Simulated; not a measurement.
**The blue phosphorene monolayer under a gate**

Wanted: Fermi level and gate voltage of the blue phosphorene monolayer as it is charged.

Program: an electronic-structure code. Level of theory: plane-wave DFT, PBE-D3(BJ), built-in PAW, in the first sound run; inputs show where later runs differ. Results are calculated unless marked as measured.

## 1. Set-up

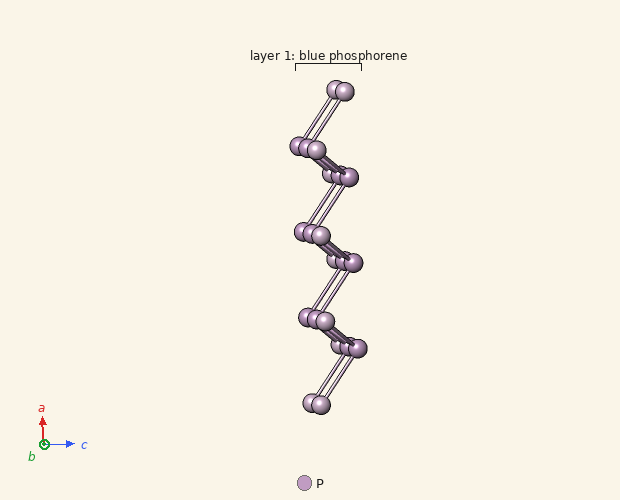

Start, viewed from the side, with the c axis across the page; phosphorus pink. 3×2×1 cells are drawn. Some periodic images of atoms are drawn too.

The cell holds 2 atoms: 2 P. Its edges and angles: a = 3.280 Å, b = 3.280 Å, c = 33.440 Å, α = 90.0°, β = 90.0°, γ = 120.0°. Vacuum lies along c.

## 2. Relaxing the slab

The starting cell is a guess, so the in-plane lattice and the atoms are relaxed first, with the slab cut off from its images along the normal.

Contents of input.yaml:

```yaml
crystal:
  lattice:
    - [3.28, 0.0, 0.0]
    - [-1.64, 2.8405633244, 0.0]
    - [0.0, 0.0, 33.4399999991]
  atoms:
    - { symbol: P, position: [0.6666666667, 0.3333333333, 0.4814593302] }
    - { symbol: P, position: [0.3333333333, 0.6666666667, 0.5185406698] }
  periodic: [true, true, false]
kpoints:
  mp_grid: { grid: [12, 12, 1] }
hamiltonian:
  xc: pbe
  dispersion: d3bj
scf:
  occupations: { method: fermi_dirac, width: 0.05 }
  convergence: { dr2_threshold: 1.0e-09 }
relax:
  f_tol: 0.004
  max_steps: 90
  cell: {}
output:
  write_potential: true
  write_density: true
  volumetric_format: npy
```

On the command line:

```bash
$ dft run input.yaml --threads 4 --pin off --max-ram 6144MiB --backend cpu --events-out ev --progress --plain --runs-dir out
```

Numbers of over 12 decimals in the logs are rounded to 6 here.

The program printed:

```text
Warning: relax.cell: scf.convergence.dr2_threshold = 1e-9 eV is looser than the 1.58305999271e-10 eV advised for a relaxation that steers and ends on the stress (1e-10 eV for each atom of the cell: 2, times the square of relax.cell.stress_2d_tol = 0.05 N/m over 11.2 Å (the atoms' height at the walk's start and 5 Å past either face), 4.448e-2 GPa, over a crystal's default 0.05). What an SCF threshold leaves in a stress goes as its square root, and in the free energy as the threshold itself, and one threshold admits the most on a small cell: [figures from the program's tests cut] Set scf.convergence.dr2_threshold to 1.58305999271e-10 eV or tighter. [rest of the remark cut]
Engine: dft, aarch64-unknown-linux-gnu
Pseudopotentials: kind: paw
Pseudopotential: P, paw, valence charge 5, recommended cutoff 420 eV (normal), P.paw
Functional definition: PBE
  parameter kappa = 0.804
  parameter beta = 0.066725
  exchange = pbe_x(kappa = kappa, mu = beta*pi^2/3)
  correlation = pbe_c(beta = beta)
Crystal: 2 atoms, lattice volume = 311.562 Å³
Basis set: ecut = 420 eV, 6231 PW (Γ), exchange–correlation on 48×48×450 points (8 copies of the dense FFT grid, shifted against one another)
Bands: 9, of which v1, the nominal top of the filled ones, is band 5 counted from 1 (4 counted from 0)
Symmetry: 12 space group operations
Space group: P-3m1 (ITA 164), of the structure as read, at distance tolerance 6.8e-5 Å
k-points: 19 of 144
Non-local potential: P, projectors of the file, l = 0: 2, l = 1: 2, l = 2: 2
PAW form: soft (Blöchl's): semilocal exchange-correlation on the pseudo side does not see the compensation charge
PAW one-centre angular grid: P, 110 points (default); XC on 64 Gauss nodes
Initial density: superposition of atomic densities (neutral atoms: chi_scale 0, normalization atom), corrected by the library's trained network
Initial wavefunctions: pseudopotential atomic-orbital guess
Functional: x = pbe(κ = 0.804, μ = 0.219515), c = pbe(β = 0.066725)
SCF iter   1: F=—  HF=-1511.745278 eV  |F-HF|=—  |Δ(HF+E_count)|=         —  Δρ=1.12e-3  dr2=4.33e-3  ethr=1.77e-3  ⟨swp⟩=12.6  Hψ=2429  notcnv=0
preconditioner: auto → none  [insulator: Δε(μ)=1.877 eV  Ē_g=10.017 eV  σ=0.050 eV  W_gap=1.00  n_scr=16 (ndim 8)  ℏωp=6.7 eV  f_vac=0.817  D(μ)=0.00/eV (n_scr^D=0)  ε∞_Penn≈1.4]
SCF iter   2: F=—  HF=-1511.744160 eV  |F-HF|=—  |Δ(HF+E_count)|=   1.12e-3  Δρ=4.20e-4  dr2=4.44e-4  ethr=4.33e-5  ⟨swp⟩=3.6  Hψ=559  notcnv=0
SCF iter   3: F=—  HF=-1511.744158 eV  |F-HF|=—  |Δ(HF+E_count)|=   2.72e-6  Δρ=8.81e-5  dr2=1.10e-5  ethr=4.44e-6  ⟨swp⟩=2.8  Hψ=350  notcnv=0
SCF iter   4: F=—  HF=-1511.744176 eV  |F-HF|=—  |Δ(HF+E_count)|=   1.81e-5  Δρ=1.57e-5  dr2=3.24e-7  ethr=1.10e-7  ⟨swp⟩=2.8  Hψ=328  notcnv=0
SCF iter   5: F=—  HF=-1511.744150 eV  |F-HF|=—  |Δ(HF+E_count)|=   2.55e-5  Δρ=1.83e-6  dr2=5.40e-9  ethr=3.24e-9  ⟨swp⟩=3.6  Hψ=353  notcnv=0
SCF iter   6: F=-1511.744150 eV  HF=-1511.744150 eV  |F-HF|=5.01e-10  |Δ(HF+E_count)|=   9.05e-9  Δρ=1.33e-7  dr2=3.08e-11  ethr=1.00e-11  ⟨swp⟩=12.3  Hψ=1255  notcnv=0
SCF 1 converged in 6 iterations: F = -1511.744150 eV  dr2 = 3.08e-11
  greatest PAW one-centre occupation: 0.818 electrons in one spin orbital (limit 2), on the P atom at site 1 (counted from 0), in its partial waves of l = 0
relax step   1: F+E_penalty+E_count = -1511.74415038 eV  Δ(F+E_penalty+E_count) = +0.000e0 eV  max|allowed force component| = 2.329e-3 eV/Å  Δτ_max = 0.0000 Å  P = -0.707 N/m  Ω = 311.562 Å³  fix = [c, alpha, beta]  reactions: c +0.000 N/m  (6 SCF iters, accepted)
Crystal: 2 atoms, lattice volume = 307.785 Å³
Basis set: ecut = 420 eV, 6147 PW (Γ), exchange–correlation on 48×48×450 points (8 copies of the dense FFT grid, shifted against one another)
Initial density: handed on by an earlier stage of this run
Initial wavefunctions: those handed on with the density
iter 1 solved again at ethr=1.17e-5 eV; its pass at ethr=3.10e-3 eV (dr2=1.17e-3 eV) is discarded
SCF iter   1: F=—  HF=-1511.747169 eV  |F-HF|=—  |Δ(HF+E_count)|=         —  Δρ=3.84e-4  dr2=1.07e-3  ethr=1.17e-5  ⟨swp⟩=3.5  Hψ=2044  notcnv=0
preconditioner: auto → none  [insulator: Δε(μ)=1.973 eV  Ē_g=10.048 eV  σ=0.050 eV  W_gap=1.00  n_scr=16 (ndim 8)  ℏωp=6.7 eV  f_vac=0.814  D(μ)=0.00/eV (n_scr^D=0)  ε∞_Penn≈1.4]
SCF iter   2: F=—  HF=-1511.746747 eV  |F-HF|=—  |Δ(HF+E_count)|=   4.22e-4  Δρ=1.04e-4  dr2=2.13e-5  ethr=1.07e-5  ⟨swp⟩=2.0  Hψ=241  notcnv=0
SCF iter   3: F=—  HF=-1511.746743 eV  |F-HF|=—  |Δ(HF+E_count)|=   4.44e-6  Δρ=4.67e-5  dr2=3.75e-6  ethr=2.13e-7  ⟨swp⟩=3.0  Hψ=321  notcnv=0
SCF iter   4: F=—  HF=-1511.746743 eV  |F-HF|=—  |Δ(HF+E_count)|=   7.53e-7  Δρ=6.03e-6  dr2=1.03e-7  ethr=3.75e-8  ⟨swp⟩=2.8  Hψ=294  notcnv=0
SCF iter   5: F=—  HF=-1511.746717 eV  |F-HF|=—  |Δ(HF+E_count)|=   2.67e-5  Δρ=9.67e-7  dr2=5.47e-9  ethr=1.03e-9  ⟨swp⟩=3.5  Hψ=351  notcnv=0
SCF iter   6: F=-1511.746717 eV  HF=-1511.746717 eV  |F-HF|=4.21e-11  |Δ(HF+E_count)|=   1.93e-9  Δρ=1.80e-7  dr2=1.06e-10  ethr=1.00e-11  ⟨swp⟩=11.5  Hψ=1179  notcnv=0
SCF 2 converged in 6 iterations: F = -1511.746717 eV  dr2 = 1.06e-10
relax step   2: F+E_penalty+E_count = -1511.74671675 eV  Δ(F+E_penalty+E_count) = -2.566e-3 eV  max|allowed force component| = 1.456e-1 eV/Å  Δτ_max = 0.0065 Å  P = -0.272 N/m  Ω = 307.785 Å³  energy of the carried Pulay correction = +6.231e-5 eV  fix = [c, alpha, beta]  reactions: c -0.000 N/m  (6 SCF iters, accepted)
Crystal: 2 atoms, lattice volume = 304.147 Å³
Basis set: ecut = 420 eV, 6039 PW (Γ), exchange–correlation on 48×48×450 points (8 copies of the dense FFT grid, shifted against one another)
iter 1 solved again at ethr=7.34e-6 eV; its pass at ethr=3.10e-3 eV (dr2=7.34e-4 eV) is discarded
SCF iter   1: F=—  HF=-1511.744868 eV  |F-HF|=—  |Δ(HF+E_count)|=         —  Δρ=5.07e-4  dr2=7.46e-4  ethr=7.34e-6  ⟨swp⟩=4.2  Hψ=2162  notcnv=0
preconditioner: auto → none  [insulator: Δε(μ)=1.958 eV  Ē_g=10.161 eV  σ=0.050 eV  W_gap=1.00  n_scr=16 (ndim 8)  ℏωp=6.7 eV  f_vac=0.814  D(μ)=0.00/eV (n_scr^D=0)  ε∞_Penn≈1.4]
SCF iter   2: F=—  HF=-1511.744669 eV  |F-HF|=—  |Δ(HF+E_count)|=   1.99e-4  Δρ=2.05e-4  dr2=1.00e-4  ethr=7.34e-6  ⟨swp⟩=2.0  Hψ=250  notcnv=0
SCF iter   3: F=—  HF=-1511.744654 eV  |F-HF|=—  |Δ(HF+E_count)|=   1.53e-5  Δρ=2.79e-5  dr2=1.24e-6  ethr=1.00e-6  ⟨swp⟩=2.6  Hψ=292  notcnv=0
SCF iter   4: F=—  HF=-1511.744630 eV  |F-HF|=—  |Δ(HF+E_count)|=   2.40e-5  Δρ=4.28e-6  dr2=9.00e-8  ethr=1.24e-8  ⟨swp⟩=3.3  Hψ=345  notcnv=0
SCF iter   5: F=—  HF=-1511.744630 eV  |F-HF|=—  |Δ(HF+E_count)|=   1.72e-8  Δρ=1.21e-6  dr2=3.05e-9  ethr=9.00e-10  ⟨swp⟩=2.9  Hψ=299  notcnv=0
SCF iter   6: F=-1511.744630 eV  HF=-1511.744630 eV  |F-HF|=9.19e-11  |Δ(HF+E_count)|=  6.81e-10  Δρ=2.29e-7  dr2=7.65e-11  ethr=1.00e-11  ⟨swp⟩=11.7  Hψ=1187  notcnv=0
SCF 3 converged in 6 iterations: F = -1511.744630 eV  dr2 = 7.65e-11
relax step   3: F+E_penalty+E_count = -1511.74462957 eV  Δ(F+E_penalty+E_count) = +2.087e-3 eV  max|allowed force component| = 2.754e-1 eV/Å  Δτ_max = 0.0104 Å  P = +0.533 N/m  Ω = 304.147 Å³  energy of the carried Pulay correction = +1.230e-4 eV  fix = [c, alpha, beta]  (6 SCF iters, rejected (line search))
[...]
relax step   4: F+E_penalty+E_count = -1511.74759803 eV  Δ(F+E_penalty+E_count) = -8.813e-4 eV  max|allowed force component| = 2.732e-3 eV/Å  Δτ_max = 0.0036 Å  P = -0.008 N/m  Ω = 306.563 Å³  energy of the carried Pulay correction = +8.263e-5 eV  fix = [c, alpha, beta]  reactions: c -0.000 N/m  (6 SCF iters, accepted)
Initial wavefunctions: pseudopotential atomic-orbital guess (no wavefunctions were taken with the density)
iter 1 solved again at ethr=2.84e-6 eV; its pass at ethr=3.10e-3 eV (dr2=2.84e-4 eV) is discarded
SCF iter   1: F=—  HF=-1511.747553 eV  |F-HF|=—  |Δ(HF+E_count)|=         —  Δρ=4.21e-6  dr2=5.65e-9  ethr=2.84e-6  ⟨swp⟩=4.6  Hψ=3106  notcnv=0
eigensolver tolerance schedule: the retry pair's looser diagonalisation over-reported the residual by 50344.46 of it (diagonalisation noise at an unbounded share of the residual, at the tolerance the schedule requests for it); recorded, not acted on — ethr = c·dr2/N_el stays at c = 1.0e-1
preconditioner: auto → none  [insulator: Δε(μ)=1.980 eV  Ē_g=10.079 eV  σ=0.050 eV  W_gap=1.00  n_scr=16 (ndim 8)  ℏωp=6.7 eV  f_vac=0.814  D(μ)=0.00/eV (n_scr^D=0)  ε∞_Penn≈1.4]
SCF iter   2: F=—  HF=-1511.747527 eV  |F-HF|=—  |Δ(HF+E_count)|=   2.55e-5  Δρ=2.21e-6  dr2=1.74e-9  ethr=5.65e-11  ⟨swp⟩=6.1  Hψ=608  notcnv=0
SCF iter   3: F=-1511.747527 eV  HF=-1511.747527 eV  |F-HF|=2.39e-9  |Δ(HF+E_count)|=   1.15e-8  Δρ=9.16e-7  dr2=2.84e-10  ethr=1.00e-11  ⟨swp⟩=16.1  Hψ=1628  notcnv=0
SCF 5 converged in 3 iterations: F = -1511.747527 eV  dr2 = 2.84e-10
relax step   5: F+E_penalty+E_count = -1511.74752747 eV  Δ(F+E_penalty+E_count) = +7.056e-5 eV  max|allowed force component| = 2.686e-3 eV/Å  Δτ_max = 0.0000 Å  P = -0.011 N/m  Ω = 306.563 Å³  fix = [c, alpha, beta]  reactions: c -0.000 N/m  stress off target by 1.06e-2 N/m on what of the cell is left free  SCF on the basis re-selected at this cell (its energy is not comparable with the rows above)  (3 SCF iters)
basis re-selected at this cell: Δ(F+E_penalty+E_count) = +7.056e-5 eV, ΔP = -0.002 N/m vs the last step (what re-selecting the basis moved, of the pressure what is left beyond the Pulay correction that the steps carried, after the strain that the cell walked since its last selection, with what the two solves' SCF thresholds leave and, on support functions, any second-order correction that the steps lacked; it is no m [...]
WARN: The output density's exchange-correlation potential varies sharply where the density is thin. Do not read a vacuum level from v_tot or v_xc, or from such a field of the output density. On a cell that repeats whose density bears no net charge and no dipole along the vacuum's axis use v_es (v_loc + v_h of the components); under efield.dipole_correction with no amplitude use v_es + v_field, which holds any externa [...]
SCF converged after 3 iterations
Free energy (F): -1511.747527 eV
Harris-Foulkes:  -1511.747527 eV  (|F-HF|=2.39e-9)
Internal energy: -1511.747527 eV  (E = F + TS)
E sigma→0 (E₀):  -1511.747527 eV
Fermi energy:    -5.183369 eV
--- Per-component energies (eV) ---
  E_band       = -113.859628
  E_kinetic    = 139.160972
  E_local      = -7396.744453  (includes V_loc(G=0)·N_el)
  E_nonlocal   = 68.018352
  E_hartree    = 3605.505519
  E_xc         = -122.036770
  E_vxc        = -120.221589  (∫ρ·V_xc dr)
  E_paw        = -1138.685960  (= ΣΔE_a)
  E_vpaw       = -15.083920  (= ΣTr[D̂ρ^β])
  E_aug_tail   = 0.000007  (compensation charges beyond the density's cutoff)
  E_ewald      = 3333.462341
  E_disp       = -0.427535  (pairwise vdW)
  E_smearing   = -0.000000  (= −TS)
  E_closure    = -0.000000  (closes the sum)
  Σ components = -1511.747527   (vs F -1511.747527, Δ=0.00e0)
--- Forces (eV/Å), atoms counted from 1 ---
  atom   1  P      0.00000000     0.00000000     0.00268616
  atom   2  P      0.00000000    -0.00000000    -0.00268616
  max |Σ_I F_I| component: 0.00e0 eV/Å
--- 2D stress c σ (N/m, compression-positive) ---
       -0.010635       0.000000       0.000000
        0.000000      -0.010635       0.000000
        0.000000       0.000000      -0.000000
  P = ½ c Tr σ = -0.0106 N/m
--- Band table (eV; the first three rows and the last of 19) ---
  k-point 0: bands = ["-20.3977", "-12.6358", "-6.6414", "-6.1979", "-6.1979", "-2.1705", "-2.1688", "-2.1688", "-0.8365"]
  k-point 1: bands = ["-20.2838", "-12.5559", "-7.0988", "-6.5722", "-6.4548", "-2.4777", "-1.8430 (-1.8430°)", "-1.3274", "-0.6835"]
  k-point 2: bands = ["-19.9440", "-12.3581", "-8.7293", "-7.0066", "-6.3939", "-3.1673", "-1.1942 (-1.1942°)", "-0.4605", "-0.2418"]
  k-point 18: bands = ["-15.8188", "-15.8188", "-11.5770", "-7.9030", "-7.9030", "-4.0386", "-0.6151", "-0.6151", "2.1625"]
  ° read free of the cell's end (the report's vacuum.weakly_bound_levels)
--- Relaxed structure (4 steps of the walk, 3 accepted, 1 SCFs on fresh bases) ---
  F+E_penalty+E_count = -1511.74752747 eV   max|allowed force component| = 2.686e-3 eV/Å   (the final SCF, on the basis selected at the relaxed cell)
  cell:  # Å, volume = 306.5628 Å³
    - [3.253578, 0, 0]
    - [-1.626789, 2.817681, 0]
    - [0, 0, 33.4399999991]
  atoms:
    - { symbol: P, position: [0.666667, 0.333333, 0.481372] }
    - { symbol: P, position: [0.333333, 0.666667, 0.518628] }
```

Wall time 4.6 s (4 threads of Arm Neoverse V1, shared host); peak memory 0.54 GiB; 17 s of CPU time.

Step by step:

| step | energy less that of the first step (eV) | largest force component (eV/Å) | volume (Å³) |
| --- | --- | --- | --- |
| 1 | 0.0000 | 0.0023 | 311.56 |
| 2 | -0.0026 | 0.1456 | 307.78 |
| 3 | -0.0005 | 0.2754 | 304.15 |
| 4 | -0.0034 | 0.0027 | 306.56 |
| 5* | -0.0034 | 0.0027 | 306.56 |

Relaxation steps marked * repeat the geometry before them on a plane-wave basis chosen anew for their cell, so energy and pressure can jump there. Relaxation step 3 was tried and not accepted.

Forces are held to the 12 operations that the run works with; a distortion that breaks them can't arise in this run.

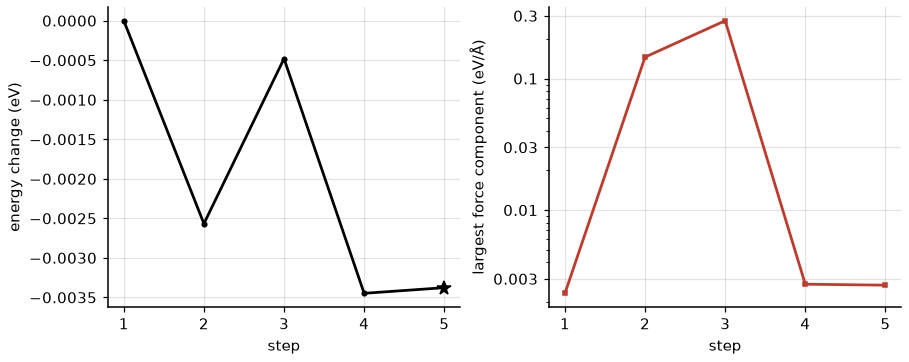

Energy and largest force along the relaxation. Stars mark steps on a basis chosen anew.

| cell as run | before | after | change |
| --- | --- | --- | --- |
| a (Å) | 3.280 | 3.254 | -0.8 % |
| b (Å) | 3.280 | 3.254 | -0.8 % |

Final coordinates:

```cif
data_structure
_symmetry_space_group_name_H-M 'P 1'
_symmetry_Int_Tables_number 1
_cell_length_a 3.2536
_cell_length_b 3.2536
_cell_length_c 33.4400
_cell_angle_alpha 90.000
_cell_angle_beta 90.000
_cell_angle_gamma 120.000
_cell_volume 306.56
loop_
_atom_site_label
_atom_site_type_symbol
_atom_site_fract_x
_atom_site_fract_y
_atom_site_fract_z
_atom_site_occupancy
P1 P 0.66667 0.33333 0.48137 1
P2 P 0.33333 0.66667 0.51863 1
```

Numbers from this step:

```yaml
gap_on_the_k_mesh: 1.980 eV
```

The lattice constant a goes from 3.280 to 3.254 Å.

(Part 1 of 3 ends here.)

[Logs are printed without paths, hosts, clocks, repeated set-up lines and the standing remarks that a program may print on its own settings, such as how far it seeks lower states.]

[Hosts, paths, dates, database ids (printed as entryN), source tags and the programs' standing remarks are cut or masked in the printed files.]

[Maps of the electrostatic potential energy from the program leave out the sawtooth potential of an applied field or a dipole correction, so their vacuum need not be flat; planar profiles and work functions include it.]
